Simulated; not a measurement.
# The band structure of YI₃ bilayer

YI₃ bilayer, a = 7.455 Å in the plane. The bands below were taken from a PBE calculation by the program (a plane-wave cutoff of 420 eV and 6 × 6 × 1 k-points). Zero is the top of the valence band.

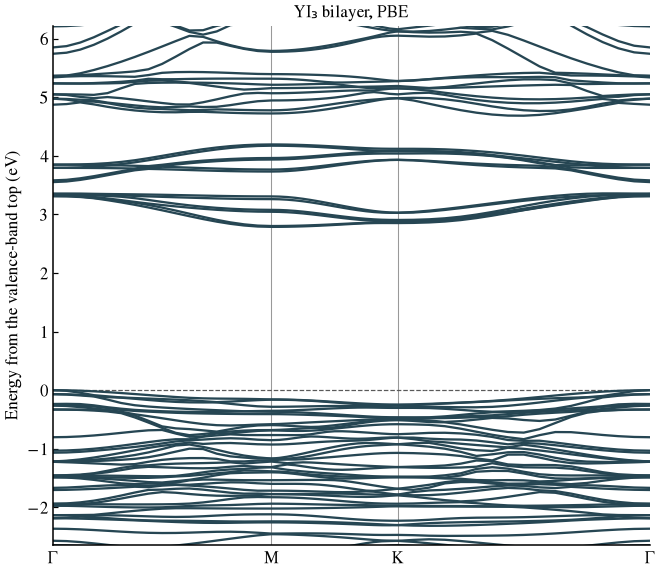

On the lines shown, the highest filled state is at Γ, the lowest empty one at M. That makes an indirect gap of 2.79 eV. Vertical transitions start at 2.95 eV, at M. Gaps from PBE tend to fall short of measured ones, often by a third or more. Spin–orbit coupling is left out.

Cost of the run (SCF, bands and DOS, PBE-D3(BJ), YI3, 16 atoms, k-mesh 6×6×1, cutoff 420 eV): 3.5 min of wall time on 4 threads of Intel Xeon Platinum 8259CL at 2.50GHz (Skylake/Cascade Lake), shared host.
